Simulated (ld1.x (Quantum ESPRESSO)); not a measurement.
# Pseudopotential generation for phosphorus: RRKJ, PBE

Task: generate the file, and judge it by its errors in other configurations, its logarithmic derivatives, its ghosts and its cutoff.

Method: ld1.x (Quantum ESPRESSO) 7.5, PBE, scalar-relativistic.

2 further runs of the same task are left out: 2 set aside as unsound or not needed.

### 1 The design

Typed settings, in words:

```
element                        : phosphorus (P, Z = 15)
type                           : norm-conserving RRKJ (Kleinman–Bylander form)
frozen core                    : [He]
valence charge                 : 13
reference configuration        : 2s2 2p6 3s2 3p3
partial waves                  : 2p (bound): rc 0.80 bohr; 3d channel at -0.15 Ry: rc 0.98 bohr; 2s (bound): rc 0.45 bohr
occupied shells without a wave : 3p, 3s
local potential                : the s channel
core correction                : a·sin(br)/r model core inside 0.30 bohr
```

An earlier all-electron run gives the scale for the radii.

All-electron outer shells of the reference configuration (PBE, scalar-relativistic, ld1.x):

```tsv
shell	level (eV)	outermost node (bohr)	outermost maximum (bohr)
1s	-2084.17	–	0.07
2s	-173.99	0.14	0.42
2p	-124.49	–	0.36
3s	-13.97	0.65	1.58
3p	-5.51	0.64	1.83
```

### 2 Generating the potential

The input, P.in:

```
 &input
   title='P', zed=15., rel=1, dft='PBE', iswitch=3,
   config='[Ne] 3s2 3p3 3d-2',
   nld=3, rlderiv=1.10, eminld=-15.0, emaxld=5.0, deld=0.04
 /
 &inputp
   pseudotype=2, tm=.false., rho0=0.01, lloc=0,
   nlcc=.true., rcore=0.30,
   file_pseudopw='P.UPF', file_wfcaegen='ae.wfc', file_wfcncgen='nc.wfc', file_beta='beta', file_chi='chi'
 /
3
2P  2  1   6.00   0.00  0.80  0.80  0.0
3D  3  2  -2.00  -0.15  0.98  0.98  0.0
2S  1  0   2.00   0.00  0.45  0.45  0.0
 &test
   configts(1)='2s2 2p6 3s2 3p3'
 /
```

Launch:

```console
$ ld1.x < P.in > P.out
```

What the program wrote to P.out (without the banner and most projector matrices):

```text
     Program LD1 v.7.5
     --------------------------- All-electron run ----------------------------

     P
     scalar relativistic calculation

     atomic number is 15.00
     dft =PBE   lsd =0 sic =0 latt =0  beta=0.20 tr2=1.0E-14
     Exchange-correlation= PBE
                           (   1   4   3   4   0   0   0)
     mesh =1147 r(mesh) = 101.18493 a.u. xmin = -7.00 dx = 0.01250
     1 Ry =  13.60569312 eV, c = 137.03599908

     n l     nl                  e(Ry)          e(Ha)          e(eV)
     1 0     1S 1( 2.00)      -153.1838       -76.5919     -2084.1715
     2 0     2S 1( 2.00)       -12.7881        -6.3941      -173.9915
     2 1     2P 1( 6.00)        -9.1501        -4.5751      -124.4937
     3 0     3S 1( 2.00)        -1.0267        -0.5134       -13.9693
     3 1     3P 1( 3.00)        -0.4047        -0.2024        -5.5068

     final scf error:  4.6E-15 reached in  24 iterations

     Etot =    -683.805637 Ry,    -341.902819 Ha,   -9303.649657 eV

     Ekin =     685.944791 Ry,     342.972395 Ha,    9332.754319 eV
     Encl =   -1630.856241 Ry,    -815.428120 Ha,  -22188.929540 eV
     Eh   =     307.091979 Ry,     153.545990 Ha,    4178.199232 eV
     Exc  =     -45.986166 Ry,     -22.993083 Ha,    -625.673668 eV

     normalization and overlap integrals

     s(1S/1S) =  1.000000  <r> =   0.1036  <r2> =    0.0144  r(max) =   0.0675
     s(2S/2S) =  1.000000  <r> =   0.5197  <r2> =    0.3221  r(max) =   0.4187
     s(2P/2P) =  1.000000  <r> =   0.4853  <r2> =    0.2957  r(max) =   0.3559
     s(3S/3S) =  1.000000  <r> =   1.8959  <r2> =    4.1855  r(max) =   1.5753
     s(3P/3P) =  1.000000  <r> =   2.3728  <r2> =    6.7870  r(max) =   1.8302

     ------------------------ End of All-electron run ------------------------

     --------------------- Generating NC pseudopotential ---------------------

      Generating local pot.: lloc=0, matching radius rcloc =   0.4500

      Computing core charge for nlcc:

       r > 0.30 : true rho core
       r < 0.30 : rho core = a sin(br)/r    a=   4.91  b=   8.24

      Integrated core pseudo-charge :   5.14

      Wfc   2P  rcut= 0.792  Estimated cut-off energy=      287.85 Ry
      This function has    0 nodes for 0 < r <    0.792

      Wfc   3D  rcut= 0.992  Estimated cut-off energy=      227.24 Ry
      This function has    0 nodes for 0 < r <    0.992

     ------------------- End of pseudopotential generation -------------------

     [... the all-electron block is printed once more ...]


     Computing logarithmic derivative in   1.10320
     Computing logarithmic derivative in   1.10320
     Computing the partial wave expansion
       no projector for channel:   0
     R is outside the sphere for l=    1 j= 0.00
     R is outside the sphere for l=    2 j= 0.00

     ---------------------- Testing the pseudopotential ----------------------

     P
     scalar relativistic calculation

     atomic number is 15.00   valence charge is 13.00
     dft =PBE   lsd =0 sic =0 latt =0  beta=0.20 tr2=1.0E-14
     mesh =1147 r(mesh) = 101.18493 xmin = -7.00 dx = 0.01250

     n l     nl             e AE (Ry)        e PS (Ry)    De AE-PS (Ry)
     1 0     2S   1( 2.00)      -12.78814      -12.78899        0.00085
     2 1     2P   1( 6.00)       -9.15012       -9.15014        0.00002
     2 0     3S   1( 2.00)       -1.02672       -1.02964        0.00292
     3 1     3P   1( 3.00)       -0.40475       -0.39137       -0.01337  !

     eps = 2.9E-15  iter = 26

     Etot =    -683.805637 Ry,    -341.902819 Ha,   -9303.649657 eV
     Etotps =  -250.216788 Ry,    -125.108394 Ha,   -3404.372829 eV

     Ekin =     169.599798 Ry,      84.799899 Ha,    2307.522799 eV
     Encl =    -488.914610 Ry,    -244.457305 Ha,   -6652.022152 eV
     Ehrt =     169.813106 Ry,      84.906553 Ha,    2310.425012 eV
     Ecxc =     -30.897999 Ry,     -15.448999 Ha,    -420.388691 eV
     (Ecc =      -3.411894 Ry,      -1.705947 Ha,     -46.421181 eV)
     Epseu=     -69.817082 Ry,     -34.908541 Ha,    -949.909798 eV

     ---------------------- End of pseudopotential test ----------------------
```

Wall time 2.4 s (1 thread, shared host). (Generation and the later configuration tests together.)

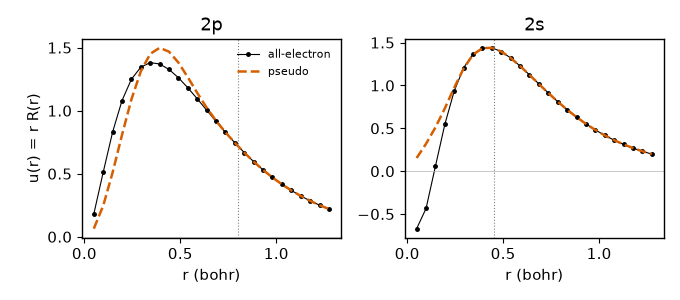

All-electron and pseudo partial waves (2p, 2s), with the matching radii dotted. The curves join 26 sampled radii.

### 3 Testing the new file in other configurations

The input, P.test.in:

```
 &input
   title='P', zed=15., rel=1, dft='PBE', iswitch=2,
   config='[Ne] 3s2 3p3 3d-2'
 /
 &test
   file_pseudo='P.UPF', nconf=8,
   configts(1)='2s2 2p6 3s2 3p3',
   configts(2)='2s2 2p6 3s2 3p2',
   configts(3)='2s2 2p6 3s2 3p1',
   configts(4)='2s2 2p6 3s2 3p0',
   configts(5)='2s2 2p6 3s2 3p2.5',
   configts(6)='2s2 2p6 3s1 3p0',
   configts(7)='2s2 2p6 3s1 3p4',
   configts(8)='2s2 2p5 3s2 3p3'
 /
```

Launch:

```console
$ ld1.x < P.test.in > P.test.out
```

P.test.out, the pseudopotential blocks:

```text
     ---------------------- Testing the pseudopotential ----------------------

     P
     scalar relativistic calculation

     atomic number is 15.00   valence charge is 13.00
     dft =PBE   lsd =0 sic =0 latt =0  beta=0.20 tr2=1.0E-14
     mesh =1147 r(mesh) = 101.18493 xmin = -7.00 dx = 0.01250

     n l     nl             e AE (Ry)        e PS (Ry)    De AE-PS (Ry)
     1 0     2S   1( 2.00)      -12.78814      -12.78899        0.00085
     2 1     2P   1( 6.00)       -9.15012       -9.15014        0.00002
     2 0     3S   1( 2.00)       -1.02672       -1.02964        0.00292
     3 1     3P   1( 3.00)       -0.40475       -0.39137       -0.01337  !

     eps = 5.6E-15  iter = 18

     Etot =    -683.805637 Ry,    -341.902819 Ha,   -9303.649656 eV
     Etotps =  -250.216787 Ry,    -125.108393 Ha,   -3404.372816 eV

     Ekin =     169.599798 Ry,      84.799899 Ha,    2307.522809 eV
     Encl =    -488.914610 Ry,    -244.457305 Ha,   -6652.022145 eV
     Ehrt =     169.813106 Ry,      84.906553 Ha,    2310.425008 eV
     Ecxc =     -30.897999 Ry,     -15.448999 Ha,    -420.388690 eV
     (Ecc =      -3.411894 Ry,      -1.705947 Ha,     -46.421181 eV)
     Epseu=     -69.817082 Ry,     -34.908541 Ha,    -949.909797 eV

     ---------------------- End of pseudopotential test ----------------------

     ---------------------- Testing the pseudopotential ----------------------

     P
     [...]
     n l     nl             e AE (Ry)        e PS (Ry)    De AE-PS (Ry)
     1 0     2S   1( 2.00)      -13.56972      -13.56759       -0.00213
     2 1     2P   1( 6.00)       -9.93320       -9.92910       -0.00409
     2 0     3S   1( 2.00)       -1.71157       -1.72422        0.01265  !
     3 1     3P   1( 2.00)       -1.04479       -1.04102       -0.00377

     eps = 5.8E-15  iter = 17

     Etot =    -683.090526 Ry,    -341.545263 Ha,   -9293.920071 eV
     Etotps =  -249.510692 Ry,    -124.755346 Ha,   -3394.765907 eV
     dEtot_ae =       0.715111 Ry
     dEtot_ps =       0.706095 Ry,   Delta E=       0.009017 Ry

     [...]
     ---------------------- End of pseudopotential test ----------------------

     ---------------------- Testing the pseudopotential ----------------------

     P
     [...]
     n l     nl             e AE (Ry)        e PS (Ry)    De AE-PS (Ry)
     1 0     2S   1( 2.00)      -14.51792      -14.50654       -0.01138  !
     2 1     2P   1( 6.00)      -10.88440      -10.86882       -0.01558  !
     2 0     3S   1( 2.00)       -2.49572       -2.52526        0.02954  !
     3 1     3P   1( 1.00)       -1.78418       -1.79630        0.01212  !

     eps = 6.6E-15  iter = 13

     Etot =    -681.683248 Ry,    -340.841624 Ha,   -9274.773073 eV
     Etotps =  -248.099761 Ry,    -124.049880 Ha,   -3375.569209 eV
     dEtot_ae =       2.122390 Ry
     dEtot_ps =       2.117026 Ry,   Delta E=       0.005364 Ry

     [...]
     ---------------------- End of pseudopotential test ----------------------

     ---------------------- Testing the pseudopotential ----------------------

     P
     [...]
     n l     nl             e AE (Ry)        e PS (Ry)    De AE-PS (Ry)
     1 0     2S   1( 2.00)      -15.61064      -15.58136       -0.02928  !
     2 1     2P   1( 6.00)      -11.98189      -11.94487       -0.03702  !
     2 0     3S   1( 2.00)       -3.35247       -3.40998        0.05751  !
     3 1     3P   1( 0.00)       -2.59815       -2.63642        0.03827  !

     eps = 3.9E-15  iter = 12

     Etot =    -679.497469 Ry,    -339.748735 Ha,   -9245.034047 eV
     Etotps =  -245.889846 Ry,    -122.944923 Ha,   -3345.501787 eV
     dEtot_ae =       4.308168 Ry
     dEtot_ps =       4.326941 Ry,   Delta E=      -0.018773 Ry

     [...]
     ---------------------- End of pseudopotential test ----------------------

     ---------------------- Testing the pseudopotential ----------------------

     P
     [...]
     n l     nl             e AE (Ry)        e PS (Ry)    De AE-PS (Ry)
     1 0     2S   1( 2.00)      -13.15603      -13.15596       -0.00006
     2 1     2P   1( 6.00)       -9.51858       -9.51724       -0.00134
     2 0     3S   1( 2.00)       -1.35452       -1.36145        0.00693  !
     3 1     3P   1( 2.50)       -0.71036       -0.70106       -0.00930  !

     eps = 4.7E-15  iter = 19

     Etot =    -683.528192 Ry,    -341.764096 Ha,   -9299.874819 eV
     Etotps =  -249.945057 Ry,    -124.972528 Ha,   -3400.675743 eV
     dEtot_ae =       0.277445 Ry
     dEtot_ps =       0.271730 Ry,   Delta E=       0.005716 Ry

     [...]
     ---------------------- End of pseudopotential test ----------------------

     ---------------------- Testing the pseudopotential ----------------------

     P
     [...]
     n l     nl             e AE (Ry)        e PS (Ry)    De AE-PS (Ry)
     1 0     2S   1( 2.00)      -16.91264      -16.88204       -0.03060  !
     2 1     2P   1( 6.00)      -13.28883      -13.24793       -0.04091  !
     2 0     3S   1( 1.00)       -4.29705       -4.40950        0.11244  !
     3 1     3P   1( 0.00)       -3.50109       -3.58877        0.08768  !

     eps = 8.8E-15  iter = 11

     Etot =    -675.675139 Ry,    -337.837569 Ha,   -9193.028592 eV
     Etotps =  -241.984586 Ry,    -120.992293 Ha,   -3292.368016 eV
     dEtot_ae =       8.130498 Ry
     dEtot_ps =       8.232201 Ry,   Delta E=      -0.101703 Ry

     [...]
     ---------------------- End of pseudopotential test ----------------------

     ---------------------- Testing the pseudopotential ----------------------

     P
     [...]
     n l     nl             e AE (Ry)        e PS (Ry)    De AE-PS (Ry)
     1 0     2S   1( 2.00)      -12.90101      -12.91157        0.01056  !
     2 1     2P   1( 6.00)       -9.26213       -9.27319        0.01106  !
     2 0     3S   1( 1.00)       -1.07856       -1.08472        0.00616  !
     3 1     3P   1( 4.00)       -0.44625       -0.43259       -0.01367  !

     eps = 8.1E-15  iter = 17

     Etot =    -683.178392 Ry,    -341.589196 Ha,   -9295.115553 eV
     Etotps =  -249.571453 Ry,    -124.785726 Ha,   -3395.592600 eV
     dEtot_ae =       0.627245 Ry
     dEtot_ps =       0.645334 Ry,   Delta E=      -0.018089 Ry

     [...]
     ---------------------- End of pseudopotential test ----------------------

     ---------------------- Testing the pseudopotential ----------------------

     P
     [...]
     n l     nl             e AE (Ry)        e PS (Ry)    De AE-PS (Ry)
     1 0     2S   1( 2.00)      -15.06303      -15.10649        0.04346  !
     2 1     2P   1( 5.00)      -11.53444      -11.51863       -0.01581  !
     2 0     3S   1( 2.00)       -1.94490       -1.95627        0.01137  !
     3 1     3P   1( 3.00)       -1.22023       -1.19715       -0.02308  !

     eps = 4.7E-15  iter = 21

     Etot =    -673.492212 Ry,    -336.746106 Ha,   -9163.328355 eV
     Etotps =  -239.905975 Ry,    -119.952988 Ha,   -3264.087075 eV
     dEtot_ae =      10.313425 Ry
     dEtot_ps =      10.310812 Ry,   Delta E=       0.002614 Ry

     [...]
     ---------------------- End of pseudopotential test ----------------------
```

Energies count from the reference configuration 2s2 2p6 3s2 3p3; the error is all-electron less pseudo.

```tsv
valence configuration	charge	ΔE all-electron (eV)	error AE − PS (meV)
2s2 2p6 3s2 3p2	+1	9.730	+123
2s2 2p6 3s2 3p1	+2	28.877	+73
2s2 2p6 3s2 3p0	+3	58.616	-255
2s2 2p6 3s2 3p2.5	+0.5	3.775	+78
2s2 2p6 3s1 3p0	+4	110.621	-1384
2s2 2p6 3s1 3p4	0	8.534	-246
2s2 2p5 3s2 3p3	+1	140.321	+36
```

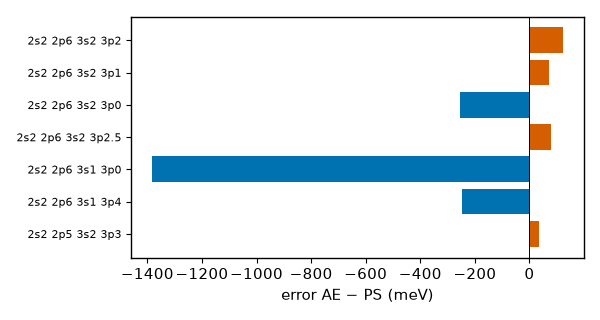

Error of the potential in each test configuration.

### 4 Does it scatter like the atom?

Taken from the files of the generation run. The phase is arctan(r·u′/u) with u = r·R, unwrapped, with energies in Ry. A pole is an energy at which the radial function vanishes at the test radius. The pseudo phase is shifted by a multiple of π to meet the all-electron one at the reference energy. Levels narrower than the energy grid can be missing from the poles. The last column is the largest difference on the grid between −1 and +1 Ry.

| channel | radius (bohr) | reference (Ry) | poles AE | poles PS | window around the reference with phases within 0.05 rad (Ry) | largest difference near zero (rad) |
| --- | --- | --- | --- | --- | --- | --- |
| s | 1.10 | -12.79 | -12.04 | -12.04 | the whole range | 0.006 |
| p | 1.10 | -9.15 | -8.46 | -8.46 | below 1.7 | 0.032 |
| d | 1.10 | -0.15 | none | none | the whole range | 0.000 |

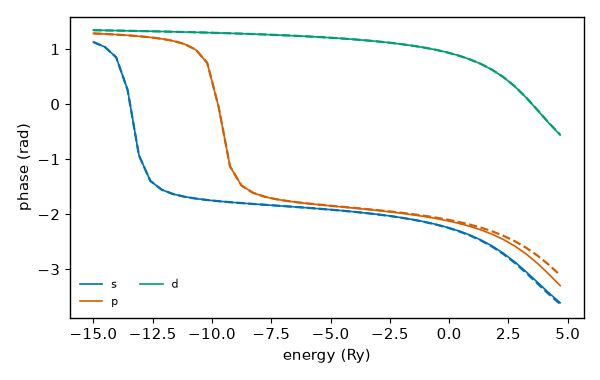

All-electron (solid) and pseudo (dashed) phases against energy.

### 5 Cutoff and ghost test in a Bessel basis

A separate test, outside the generator: the pseudo-atom's Hamiltonian at the reference potential is diagonalised in spherical Bessel functions j_l(qr) that vanish at 20 bohr, with q² up to the cutoff.

Even at 400 Ry an occupied level stays 18 mRy from its reference, so no cutoffs are read. The ghost test is not conclusive.

### 6 Summary of results

```
                                                quantity                           value
                                                 cutoffs                  not determined
                                            bound ghosts                  not determined
                       largest miss of a reference level                    182 meV (3p)
                            largest test error (AE − PS)  -1384 meV, for 2s2 2p6 3s1 3p0
largest phase difference near zero energy, channels read                       0.032 rad
```

**Reading.** Already in the reference configuration the 3p level is off by 182 meV; it has no partial wave or projector of its own. By total energies transferability is poor: the largest error is 1384 meV on 110.6 eV, for 2s2 2p6 3s1 3p0. That test lies far up in energy; among those under 40 eV, nearer to bonding, the largest error is 246 meV. Even at 400 Ry an occupied level stays 18 mRy from its reference, so no cutoffs are read. Ghosts could not be judged. Of the channels read, p scatters worst near zero energy, by up to 0.03 rad.
